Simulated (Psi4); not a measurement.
Run report: SiNH$_{2}$F, molecular dynamics (part 1 of 2)

System: SiNH$_{2}$F.
Method: TPSS/cc-pVDZ, RKS, dispersion D3(BJ) (Psi4 1.11).

The geometry comes from this level: PBE0-D4/def2-TZVP.

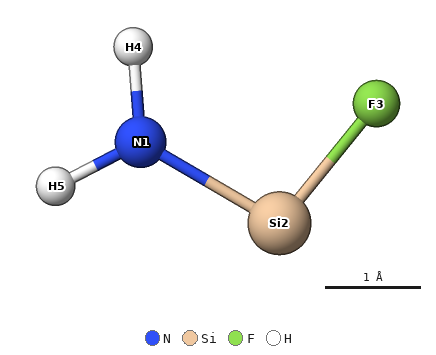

*The starting structure (ball-and-stick view, seen on its broad side; atoms are numbered from 1 in the order of the input).*

Input file (run.py):
```python
import numpy as np
from ase.calculators.psi4 import Psi4
from ase import Atoms
from ase import units
from ase.md.velocitydistribution import MaxwellBoltzmannDistribution, Stationary
from ase.md.verlet import VelocityVerlet

atoms = Atoms(['N', 'Si', 'F', 'H', 'H'], positions=[
    [-0.421300, 0.240100, -0.331100],
    [0.136100, -1.133600, 0.505100],
    [1.565400, -0.548800, 1.001500],
    [0.085400, 1.109600, -0.420900],
    [-1.315700, 0.259100, -0.796000],
])
calc = Psi4(atoms=atoms, method='tpss-d3(bj)', basis='cc-pVDZ', memory='1600MB', num_threads=1, charge=0, multiplicity=1, label='fh2nsi', reference='rks')
atoms.calc = calc

MaxwellBoltzmannDistribution(atoms, temperature_K=100.0, rng=np.random.default_rng(84))
Stationary(atoms)
dyn = VelocityVerlet(atoms, 1.0 * units.fs)
def show():
    ep, ek = atoms.get_potential_energy(), atoms.get_kinetic_energy()
    print(f'step {dyn.nsteps:3d}  Epot {ep:14.6f}  Ekin {ek:9.6f}  Etot {ep + ek:14.6f} eV  T {atoms.get_temperature():7.1f} K')
dyn.attach(show)
dyn.run(40)
```

Launch command:
```bash
python run.py
```

Log:
```
gradient() will perform analytic gradient computation.

   => Loading Basis Set <=

    Name: CC-PVDZ
    Role: ORBITAL
    Keyword: BASIS

   => TPSS-D3(BJ): Empirical Dispersion <=

        s6 =       1.000000
        s8 =       1.943500
        a1 =       0.453500
        a2 =       4.475200

         ---------------------------------------------------------
                                   SCF
                              RKS Reference
                        1 Threads,   1525 MiB Core
         ---------------------------------------------------------

  ==> Geometry <==

    Molecular point group: c1
    Full point group: C1

    Geometry (in Angstrom), charge = 0, multiplicity = 1:

       Center              X                  Y                   Z               Mass
    ------------   -----------------  -----------------  -----------------  -----------------
         N           -0.921373092008     0.722323982202    -0.808301543537    14.003074004430
         SI          -0.253516879041    -0.530550908616     0.121360983457    27.976926534650
         F            1.176434833699     0.125414527382     0.538602124413    18.998403162730
         H           -0.527406228204     1.655539819477    -0.991372515919     1.007825032230
         H           -1.810008002111     0.671998976053    -1.299879652225     1.007825032230

  Running in c1 symmetry.

  Rotational constants: A =      0.87526  B =      0.27740  C =      0.21067 [cm^-1]
  Rotational constants: A =  26239.62177  B =   8316.36464  C =   6315.66237 [MHz]
  Nuclear repulsion =  101.217998419668376

  Charge       = 0
  Multiplicity = 1
  Electrons    = 32
  Nalpha       = 16
  Nbeta        = 16

  ==> Algorithm <==

  SCF Algorithm Type is DF.
  DIIS enabled.
  MOM disabled.
  Fractional occupation disabled.
  Guess Type is SAD.
  Energy threshold   = 1.00e-08
  Density threshold  = 1.00e-08
  Integral threshold = 1.00e-12

  ==> Primary Basis <==

  Basis Set: CC-PVDZ
    Blend: CC-PVDZ
    Number of shells: 26
    Number of basis functions: 56
    Number of Cartesian functions: 59
    Spherical Harmonics?: true
    Max angular momentum: 2

  ==> DFT Potential <==

   => LibXC <=

    Version 7.1.2

   => Composite Functional: TPSS-D3BJ2B <=

    TPSS Meta-GGA XC Functional

    Deriv               =              1
    GGA                 =           TRUE
    Meta                =           TRUE

    Exchange Hybrid     =          FALSE
    MP2 Hybrid          =          FALSE

   => Exchange Functionals <=

    1.0000   XC_MGGA_X_TPSS

   => Correlation Functionals <=

    1.0000   XC_MGGA_C_TPSS

   => LibXC Density Thresholds  <==

    XC_MGGA_C_TPSS:  1.00E-15
    XC_MGGA_X_TPSS:  1.00E-15

   => Molecular Quadrature <=

    Radial Scheme          =       TREUTLER
    Pruning Scheme         =           NONE
    Nuclear Scheme         =       TREUTLER

    Blocking Scheme        =         OCTREE
    BS radius alpha        =              1
    Pruning alpha          =              1
    Radial Points          =             75
    Spherical Points       =            302
    Total Points           =         108571
    Total Blocks           =            882
    Max Points             =            256
    Max Functions          =             56
    Weights Tolerance      =       1.00E-15

   => Loading Basis Set <=

    Name: (CC-PVDZ AUX)
    Role: JKFIT
    Keyword: DF_BASIS_SCF

  ==> Integral Setup <==

  DFHelper Memory: AOs need 0.008 GiB; user supplied 0.731 GiB.
  SCF_SUBTYPE=INCORE selected. In-core MEM_DF algorithm will be used.
  Using in-core AOs.

  ==> MemDFJK: Density-Fitted J/K Matrices <==

    J tasked:                   Yes
    K tasked:                    No
    wK tasked:                   No
    Memory [MiB]:               749
    Algorithm:                 Core
    Schwarz Cutoff:           1E-12
    Mask sparsity (%):       0.0000
    Fitting Condition:        1E-10

   => Auxiliary Basis Set <=

  Basis Set: (CC-PVDZ AUX)
    Blend: CC-PVDZ-JKFIT
    Number of shells: 102
    Number of basis functions: 298
    Number of Cartesian functions: 342
    Spherical Harmonics?: true
    Max angular momentum: 3

  Cached 100.0% of DFT collocation blocks in 0.386 [GiB].

  Minimum eigenvalue in the overlap matrix is 2.1367310796E-02.
  Reciprocal condition number of the overlap matrix is 4.9089266370E-03.
    Using symmetric orthogonalization.

  ==> Pre-Iterations <==

  SCF Guess: Superposition of Atomic Densities via on-the-fly atomic UHF (no occupation information).

   -------------------------
    Irrep   Nso     Nmo
   -------------------------
     A         56      56
   -------------------------
    Total      56      56
   -------------------------

  ==> Iterations <==

                           Total Energy        Delta E     RMS |[F,P]|

   @DF-RKS iter SAD:  -444.89970089227381   -4.44900e+02   0.00000e+00
   @DF-RKS iter   1:  -445.06133143642387   -1.61631e-01   1.56193e-02 ADIIS/DIIS
   @DF-RKS iter   2:  -443.71998528169189    1.34135e+00   2.84342e-02 ADIIS/DIIS
   @DF-RKS iter   3:  -445.34064401922626   -1.62066e+00   4.77572e-03 ADIIS/DIIS
   @DF-RKS iter   4:  -445.36484060978648   -2.41966e-02   3.80771e-03 ADIIS/DIIS
   @DF-RKS iter   5:  -445.38012151318497   -1.52809e-02   8.02743e-04 ADIIS/DIIS
   @DF-RKS iter   6:  -445.38116528401827   -1.04377e-03   9.70673e-05 DIIS
   @DF-RKS iter   7:  -445.38118006587968   -1.47819e-05   1.57175e-05 DIIS
   @DF-RKS iter   8:  -445.38118065294771   -5.87068e-07   2.53508e-06 DIIS
   @DF-RKS iter   9:  -445.38118066500624   -1.20585e-08   4.99320e-07 DIIS
   @DF-RKS iter  10:  -445.38118066543632   -4.30077e-10   1.18020e-07 DIIS
   @DF-RKS iter  11:  -445.38118066547020   -3.38787e-11   3.13850e-08 DIIS
   @DF-RKS iter  12:  -445.38118066547293   -2.72848e-12   8.97719e-09 DIIS
  Energy and wave function converged.

  ==> Post-Iterations <==

   Electrons on quadrature grid:
      Ntotal   =   31.9999587303 ; deviation = -4.127e-05

    Orbital Energies [Eh]
    ---------------------

    Doubly Occupied:

       1A    -65.719975     2A    -24.399971     3A    -14.121378
       4A     -5.136105     5A     -3.513491     6A     -3.512828
       7A     -3.507135     8A     -1.088005     9A     -0.806878
      10A     -0.487035    11A     -0.456182    12A     -0.402033
      13A     -0.360635    14A     -0.345093    15A     -0.257267
      16A     -0.215865

    Virtual:

      17A     -0.058453    18A      0.015260    19A      0.038452
      20A      0.094294    21A      0.113984    22A      0.280179
      23A      0.300392    24A      0.341803    25A      0.353099
      26A      0.375129    27A      0.392773    28A      0.405585
      29A      0.524808    30A      0.557695    31A      0.656082
      32A      0.679101    33A      0.736560    34A      0.869493
      35A      0.953465    36A      1.111872    37A      1.168246
      38A      1.222873    39A      1.248195    40A      1.268505
      41A      1.447640    42A      1.625176    43A      1.726780
      44A      1.921549    45A      1.973353    46A      2.097409
      47A      2.160997    48A      2.174847    49A      2.430736
      50A      2.685226    51A      2.888186    52A      3.533506
      53A      3.538450    54A      3.574785    55A      3.609458
      56A      3.785094

    Final Occupation by Irrep:
              A
    DOCC [    16 ]
    NA   [    16 ]
    NB   [    16 ]

  @DF-RKS Final Energy:  -445.38118066547293

   => Energetics <=

    Nuclear Repulsion Energy =            101.2179984196683762
    One-Electron Energy =                -817.8392007183741725
    Two-Electron Energy =                 310.3562704386129099
    DFT Exchange-Correlation Energy =     -39.1129617904435918
    Empirical Dispersion Energy =          -0.0032870149363933
    VV10 Nonlocal Energy =                  0.0000000000000000
    Total Energy =                       -445.3811806654729253

Computation Completed

Properties will be evaluated at   0.000000,   0.000000,   0.000000 [a0]

Properties computed using the SCF density matrix

 Multipole Moments:

 ------------------------------------------------------------------------------------
     Multipole            Electronic (a.u.)      Nuclear  (a.u.)        Total (a.u.)
 ------------------------------------------------------------------------------------

 L = 1.  Multiply by 2.5417464519 to convert [e a0] to [Debye]
 Dipole X            :          2.6647891           -3.3039002           -0.6391111
 Dipole Y            :         -1.4372343            2.0500216            0.6127873
 Dipole Z            :          2.0452054           -2.6510780           -0.6058727
 Magnitude           :                                                    1.0728714

 ------------------------------------------------------------------------------------

	total time  =          5 seconds =       0.08 minutes

         ------------------------------------------------------------
                                   SCF GRAD
         ------------------------------------------------------------

  ==> Geometry <==

    Molecular point group: c1
    Full point group: C1

    Geometry (in Angstrom), charge = 0, multiplicity = 1:

       Center              X                  Y                   Z               Mass
    ------------   -----------------  -----------------  -----------------  -----------------
         N           -0.921373092008     0.722323982202    -0.808301543537    14.003074004430
         SI          -0.253516879041    -0.530550908616     0.121360983457    27.976926534650
         F            1.176434833699     0.125414527382     0.538602124413    18.998403162730
         H           -0.527406228204     1.655539819477    -0.991372515919     1.007825032230
         H           -1.810008002111     0.671998976053    -1.299879652225     1.007825032230

  Nuclear repulsion =  101.217998419668376

  ==> Basis Set <==

  Basis Set: CC-PVDZ
    Blend: CC-PVDZ
    Number of shells: 26
    Number of basis functions: 56
    Number of Cartesian functions: 59
    Spherical Harmonics?: true
    Max angular momentum: 2

  ==> DFJKGrad: Density-Fitted SCF Gradients <==

    Gradient:                    1
    J tasked:                  Yes
    K tasked:                   No
    wK tasked:                  No
    Integrals threads:           1
    Memory [MiB]:             1144
    Schwarz Cutoff:          1E-12
    Fitting Condition:       1E-10

   => Auxiliary Basis Set <=

  Basis Set: (CC-PVDZ AUX)
    Blend: CC-PVDZ-JKFIT
    Number of shells: 102
    Number of basis functions: 298
    Number of Cartesian functions: 342
    Spherical Harmonics?: true
    Max angular momentum: 3

  ==> DFT Potential <==

   => LibXC <=

    Version 7.1.2

   => Composite Functional: TPSS-D3BJ2B <=

    TPSS Meta-GGA XC Functional

    Deriv               =              1
    GGA                 =           TRUE
    Meta                =           TRUE

    Exchange Hybrid     =          FALSE
    MP2 Hybrid          =          FALSE

   => Exchange Functionals <=

    1.0000   XC_MGGA_X_TPSS

   => Correlation Functionals <=

    1.0000   XC_MGGA_C_TPSS

   => LibXC Density Thresholds  <==

    XC_MGGA_C_TPSS:  1.00E-15
    XC_MGGA_X_TPSS:  1.00E-15

   => Molecular Quadrature <=

    Radial Scheme          =       TREUTLER
    Pruning Scheme         =           NONE
    Nuclear Scheme         =       TREUTLER

    Blocking Scheme        =         OCTREE
    BS radius alpha        =              1
    Pruning alpha          =              1
    Radial Points          =             75
    Spherical Points       =            302
    Total Points           =         108571
    Total Blocks           =            882
    Max Points             =            256
    Max Functions          =             56
    Weights Tolerance      =       1.00E-15

  -Total Gradient:
     Atom            X                  Y                   Z
    ------   -----------------  -----------------  -----------------
       1        0.003239799245    -0.027899207548     0.014115911912
       2        0.020636329168     0.034831352596    -0.004417602021
       3       -0.026348922653    -0.016135562933    -0.006999916762
       4       -0.004577313546     0.002627834657    -0.002628160085
       5        0.006707645517     0.006487657793    -0.000208496851

	total time  =          1 seconds =       0.02 minutes
```

Standard output:
```
step   0  Epot  -12119.448274  Ekin  0.074263  Etot  -12119.374011 eV  T   114.9 K
step   1  Epot  -12119.456190  Ekin  0.081797  Etot  -12119.374394 eV  T   126.6 K
step   2  Epot  -12119.460795  Ekin  0.086294  Etot  -12119.374501 eV  T   133.5 K
step   3  Epot  -12119.460576  Ekin  0.086440  Etot  -12119.374137 eV  T   133.7 K
step   4  Epot  -12119.461008  Ekin  0.087283  Etot  -12119.373725 eV  T   135.1 K
step   5  Epot  -12119.468266  Ekin  0.094454  Etot  -12119.373811 eV  T   146.1 K
step   6  Epot  -12119.481304  Ekin  0.106980  Etot  -12119.374323 eV  T   165.5 K
step   7  Epot  -12119.492978  Ekin  0.118348  Etot  -12119.374630 eV  T   183.1 K
step   8  Epot  -12119.499104  Ekin  0.124661  Etot  -12119.374443 eV  T   192.9 K
step   9  Epot  -12119.502468  Ekin  0.128220  Etot  -12119.374248 eV  T   198.4 K
step  10  Epot  -12119.505959  Ekin  0.131426  Etot  -12119.374533 eV  T   203.4 K
step  11  Epot  -12119.505581  Ekin  0.130540  Etot  -12119.375041 eV  T   202.0 K
step  12  Epot  -12119.494415  Ekin  0.119403  Etot  -12119.375012 eV  T   184.7 K
step  13  Epot  -12119.473364  Ekin  0.098991  Etot  -12119.374373 eV  T   153.2 K
step  14  Epot  -12119.452155  Ekin  0.078260  Etot  -12119.373896 eV  T   121.1 K
step  15  Epot  -12119.438331  Ekin  0.064265  Etot  -12119.374067 eV  T    99.4 K
step  16  Epot  -12119.430075  Ekin  0.055589  Etot  -12119.374485 eV  T    86.0 K
step  17  Epot  -12119.421998  Ekin  0.047567  Etot  -12119.374431 eV  T    73.6 K
step  18  Epot  -12119.415385  Ekin  0.041454  Etot  -12119.373931 eV  T    64.1 K
step  19  Epot  -12119.417453  Ekin  0.043635  Etot  -12119.373818 eV  T    67.5 K
step  20  Epot  -12119.429295  Ekin  0.054843  Etot  -12119.374452 eV  T    84.9 K
step  21  Epot  -12119.441022  Ekin  0.066047  Etot  -12119.374975 eV  T   102.2 K
step  22  Epot  -12119.443993  Ekin  0.069383  Etot  -12119.374610 eV  T   107.4 K
step  23  Epot  -12119.441881  Ekin  0.068028  Etot  -12119.373853 eV  T   105.3 K
step  24  Epot  -12119.443987  Ekin  0.070399  Etot  -12119.373588 eV  T   108.9 K
step  25  Epot  -12119.452414  Ekin  0.078480  Etot  -12119.373934 eV  T   121.4 K
step  26  Epot  -12119.460298  Ekin  0.086101  Etot  -12119.374197 eV  T   133.2 K
step  27  Epot  -12119.462230  Ekin  0.088495  Etot  -12119.373735 eV  T   136.9 K
step  28  Epot  -12119.463503  Ekin  0.090571  Etot  -12119.372932 eV  T   140.1 K
step  29  Epot  -12119.473911  Ekin  0.100956  Etot  -12119.372955 eV  T   156.2 K
step  30  Epot  -12119.491295  Ekin  0.117458  Etot  -12119.373837 eV  T   181.7 K
step  31  Epot  -12119.501615  Ekin  0.127461  Etot  -12119.374155 eV  T   197.2 K
step  32  Epot  -12119.498682  Ekin  0.125200  Etot  -12119.373483 eV  T   193.7 K
step  33  Epot  -12119.490736  Ekin  0.117910  Etot  -12119.372826 eV  T   182.4 K
step  34  Epot  -12119.486338  Ekin  0.113370  Etot  -12119.372967 eV  T   175.4 K
step  35  Epot  -12119.482562  Ekin  0.108974  Etot  -12119.373588 eV  T   168.6 K
step  36  Epot  -12119.469809  Ekin  0.096193  Etot  -12119.373617 eV  T   148.8 K
step  37  Epot  -12119.447726  Ekin  0.075154  Etot  -12119.372572 eV  T   116.3 K
step  38  Epot  -12119.431192  Ekin  0.059447  Etot  -12119.371745 eV  T    92.0 K
step  39  Epot  -12119.431450  Ekin  0.059056  Etot  -12119.372394 eV  T    91.4 K
step  40  Epot  -12119.439235  Ekin  0.065939  Etot  -12119.373296 eV  T   102.0 K
```

Trajectory as extended XYZ (Å, eV, eV/Å), 41 frames, from step=0 to step=40:
```
5
Properties=species:S:1:pos:R:3:forces:R:3 step=0 energy=-12119.44837
N    -0.4213    0.2401   -0.3311   -0.0770   0.2056  -0.1219
Si    0.1361   -1.1336    0.5051   -1.3074  -1.5594  -0.0429
F     1.5654   -0.5488    1.0015    1.6693   0.6871   0.5780
H     0.0854    1.1096   -0.4209    0.2896   0.5975  -0.0916
H    -1.3157    0.2591   -0.7960   -0.5571   0.0655  -0.3113
5
Properties=species:S:1:pos:R:3:forces:R:3 step=1 energy=-12119.45629
N    -0.4261    0.2406   -0.3356    0.3277   0.3339   0.0295
Si    0.1375   -1.1348    0.5069   -1.3395  -1.4061  -0.1088
F     1.5669   -0.5468    1.0017    1.6404   0.6831   0.5537
H     0.0981    1.1125   -0.4246   -0.0554   0.2086  -0.1042
H    -1.3278    0.2462   -0.7848   -0.5556   0.1769  -0.3597
5
Properties=species:S:1:pos:R:3:forces:R:3 step=2 energy=-12119.46089
N    -0.4307    0.2413   -0.3400    0.4639   0.4790   0.0364
Si    0.1384   -1.1365    0.5087   -1.3275  -1.2261  -0.1640
F     1.5692   -0.5446    1.0023    1.5640   0.6581   0.5141
H     0.1103    1.1174   -0.4293   -0.4088  -0.1907  -0.1078
H    -1.3452    0.2351   -0.7770   -0.2743   0.2760  -0.2680
5
Properties=species:S:1:pos:R:3:forces:R:3 step=3 energy=-12119.46068
N    -0.4349    0.2424   -0.3445    0.3487   0.4836  -0.0188
Si    0.1388   -1.1386    0.5104   -1.2748  -1.0233  -0.2089
F     1.5723   -0.5419    1.0030    1.4433   0.6135   0.4603
H     0.1186    1.1205   -0.4350   -0.6526  -0.4348  -0.1140
H    -1.3652    0.2265   -0.7718    0.1525   0.3570  -0.1081
5
Properties=species:S:1:pos:R:3:forces:R:3 step=4 energy=-12119.46111
N    -0.4389    0.2438   -0.3489    0.1116   0.2888  -0.0443
Si    0.1388   -1.1411    0.5120   -1.1852  -0.8017  -0.2439
F     1.5761   -0.5390    1.0041    1.2835   0.5514   0.3944
H     0.1206    1.1194   -0.4418   -0.7282  -0.4541  -0.1277
H    -1.3838    0.2214   -0.7676    0.5349   0.4114   0.0318
```

The Psi4 run behind this (5 atoms in its input) took 4 min of wall time on one thread of Intel Xeon 6975P-C (Granite Rapids). The host was shared, so the time is rough.
